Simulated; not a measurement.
# Relaxing 48SiO₂–36B₂O₃–8MgO–8CaO (mol %) glass with density-functional theory

A 48SiO₂–36B₂O₃–8MgO–8CaO (mol %) glass at 2.41 g/cm³. 89 atoms were melted at 3000 K with Guillot and Sator's pair potential (2007) with the boron terms of Wang and co-workers (2018) and cooled to 300 K at 50 K/ps. After that cell and atoms were relaxed with RPBE, which took the density from 2.41 to 2.25 g/cm³. The plots compare the cell that the potential left with the relaxed one, as smoothed shares.

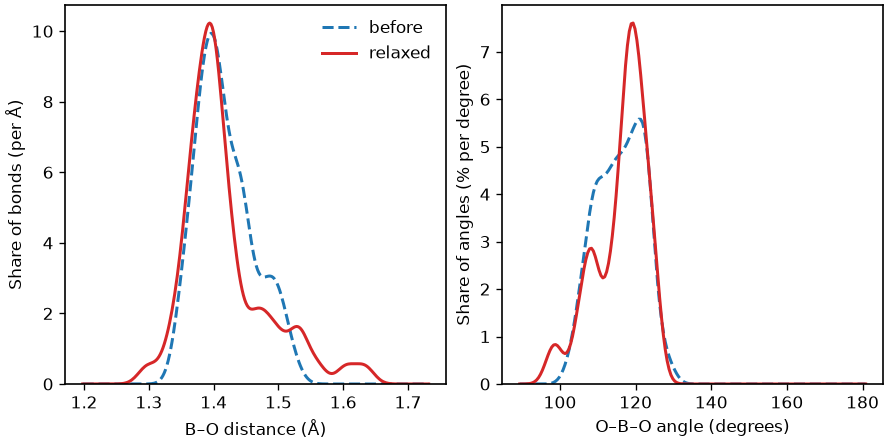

The mean B–O bond stays at 1.42 Å, and its spread from 0.043 to 0.065 Å. The O–B–O angles average 116.0° before and 116.1° after, with standard deviations of 6.1° and 6.8°. The relaxation frees 97 meV per atom; the start was a snapshot at 300 K, so about 39 meV of it is heat, and part of the first spread is thermal motion. No B atom changes its number of O neighbours.

Values given without a source come from calculations.

Wall times of the underlying runs (RPBE, Ca2Mg2Si12B18O55, 89 atoms, k-mesh 1×1×1, cutoff 420 eV), all on 4 threads of Arm Neoverse N1, shared host:

| run | wall time |
| --- | --- |
| SCF and DOS | 26 s |
| cell relaxation | 13 min |
